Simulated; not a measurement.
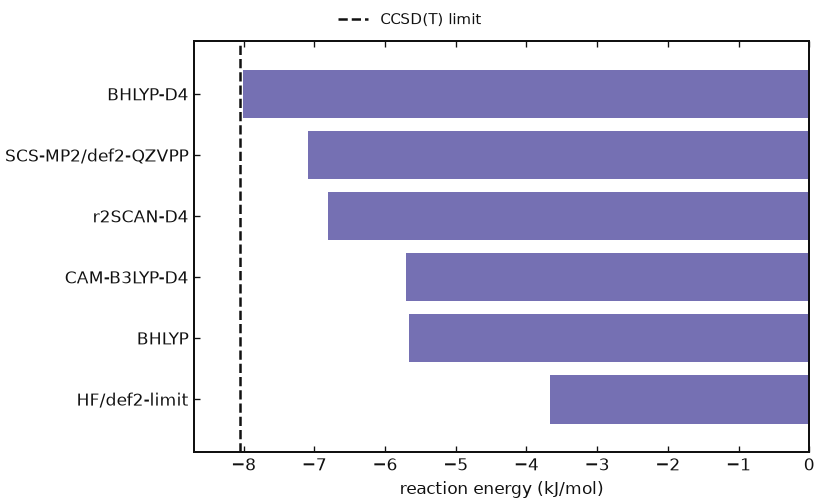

Electronic reaction energy of GeBrClF₂ ([F][Ge]([F])([Cl])[Br]) + HBr (Br) → GeBr₂F₂ ([F][Ge]([F])([Br])[Br]) + HCl (Cl) (SMILES in brackets) at several levels (functionals in def2-TZVPP unless a basis is named), isolated molecules at PBE0-D4 triple-zeta geometries, minima by their frequencies, no zero-point or thermal terms. The line is frozen-core CCSD(T) at the basis limit (MP2 extrapolated from triple and quadruple zeta, plus CCSD(T) less MP2 in a smaller set). No dispersion term is added to BHLYP. The distance of SCS-MP2/def2-QZVPP to the limit includes basis error.

Question: What range do the values span, the line included?

Answer: From −8.1 kJ/mol (CCSD(T) limit) to −3.7 kJ/mol (HF/def2-limit).

Question: Give the values.

Answer:
```tsv
level	kJ/mol	less CCSD(T) limit
BHLYP-D4	−8.0	0.0
SCS-MP2/def2-QZVPP	−7.1	1.0
r2SCAN-D4	−6.8	1.2
CAM-B3LYP-D4	−5.7	2.3
BHLYP	−5.7	2.4
HF/def2-limit	−3.7	4.4
CCSD(T) limit	−8.1	0.0
```

Caveats: no scalar relativity up to krypton; outer-core shells are correlated without core-valence functions, which makes the correlated values less sure.
